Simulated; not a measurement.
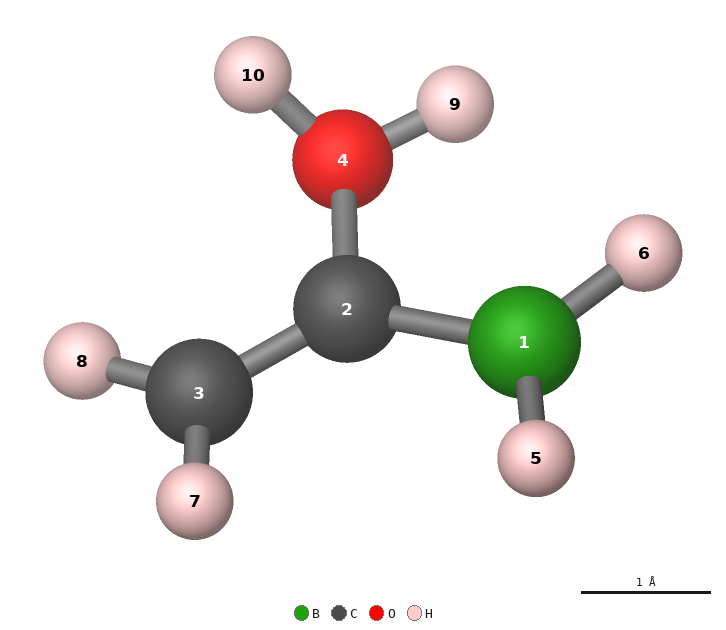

Orthographic view with a scale bar. Charge +1, singlet. The computed structure is the end point of a PBE0-D4/def2-TZVP optimisation. No frequency run is at hand to confirm it as a minimum.

Give an XYZ file in the frame of the picture: x to the right, y up, z towards the viewer, origin at the mean of the atomic positions.

```xyz
10
C2H6BO
B    1.29  -0.36   0.63
C   -0.08  -0.10   0.00
C   -1.23  -0.75   0.11
O   -0.12   1.05  -0.97
H    1.38  -1.26   1.39
H    2.22   0.33   0.33
H   -1.26  -1.59   0.79
H   -2.14  -0.51  -0.44
H    0.75   1.48  -1.03
H   -0.81   1.71  -0.81
```

The PBE0-D4/def2-TZVP run behind this (10 atoms in its input) took 50 s (wall time) on 2 threads of AMD EPYC 7B13. The host was shared, and the program was a development build.
